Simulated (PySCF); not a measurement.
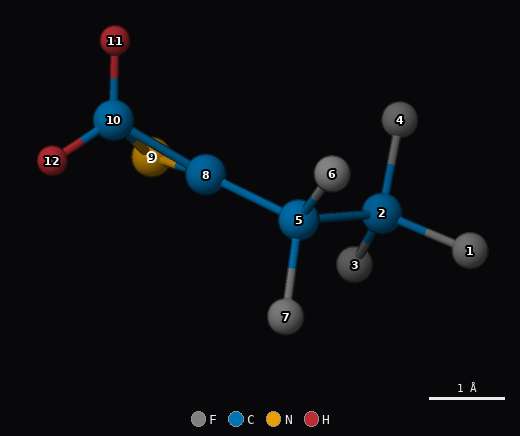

This is the input geometry for a relaxation of C₄H₂F₅N. Style: ball-and-stick. Shown from a free direction.

The start comes from GFN2-xTB. Its atoms were then displaced at random by about 0.01 Å.

Level of theory: PySCF, PBE0-D3(BJ)/def2-SVP geometry optimisation, gas phase.

```xyz
12

F     2.8578   -0.5486    0.1514
C     1.7249    0.2044    0.1859
F     1.8834    1.2625   -0.6079
F     1.6053    0.6472    1.4347
C     0.4817   -0.6196   -0.2685
F     0.4131   -1.7295    0.4945
F     0.6866   -1.0243   -1.5340
C    -0.7397    0.1867   -0.1533
N    -1.2432    1.3364   -0.2144
C    -2.1933    0.2051    0.0943
H    -2.5780    0.1514    1.1033
H    -2.8589   -0.0999   -0.6951
```

### What does the optimiser find from here?

After 16 geometry steps the energy has fallen by 3.69 kcal/mol. The largest move after the best rigid fit is that of N9, 0.57 Å. By element the largest moves are N 0.57 Å, H 0.54 Å, F 0.30 Å, C 0.19 Å. Among the contacts that change: F1–C2 1.361 → 1.324 Å, C8–C10 1.475 → 1.443 Å, C5–C8 1.468 → 1.491 Å, C2–C5 1.559 → 1.542 Å. Bond angles that change, for instance: C5–C8–N9 146.3° → 140.4°, C5–C8–C10 147.2° → 151.1°, C2–C5–C8 110.5° → 113.3°. Among other motions, torsion angles change about C5–C8 by about 35°. Cost: 4.3 min on 1 thread of Arm Neoverse N1, with other jobs on the host.

Step by step:

| step | E − E(0), kcal/mol |
| --- | --- |
| 0 | 0.00 |
| 1 | -2.13 |
| 2 | -3.20 |
| 3 | -3.34 |
| 4 | -3.36 |
| 5 | -3.39 |
| 6 | -3.44 |
| 7 | -3.51 |
| 8 | -3.55 |
| 9 | -3.62 |
| 10 | -3.65 |
| 11 | -3.67 |
| 12 | -3.68 |
| 13 | -3.68 |
| 14 | -3.68 |
| 15 | -3.68 |
| 16 | -3.69 |

Final geometry:

```xyz
12

F     2.8499   -0.5132   -0.0370
C     1.7616    0.2289    0.0944
F     1.7955    1.2057   -0.7999
F     1.7390    0.7498    1.3115
C     0.5036   -0.6352   -0.1265
F     0.5242   -1.6415    0.7624
F     0.5631   -1.1533   -1.3624
C    -0.7695    0.1260    0.0262
N    -1.1803    1.2613    0.3457
C    -2.2092    0.2040   -0.0274
H    -2.8172   -0.1974    0.7915
H    -2.7211    0.3365   -0.9876
```

The end point in the same view:

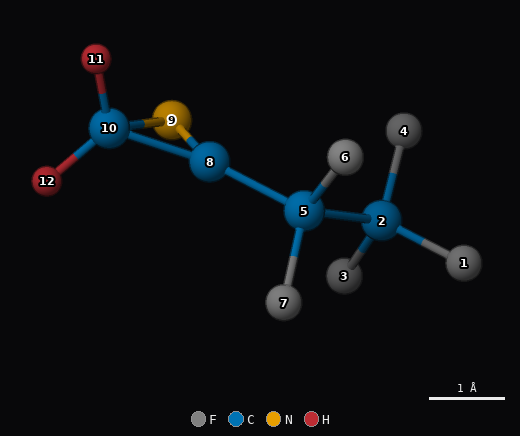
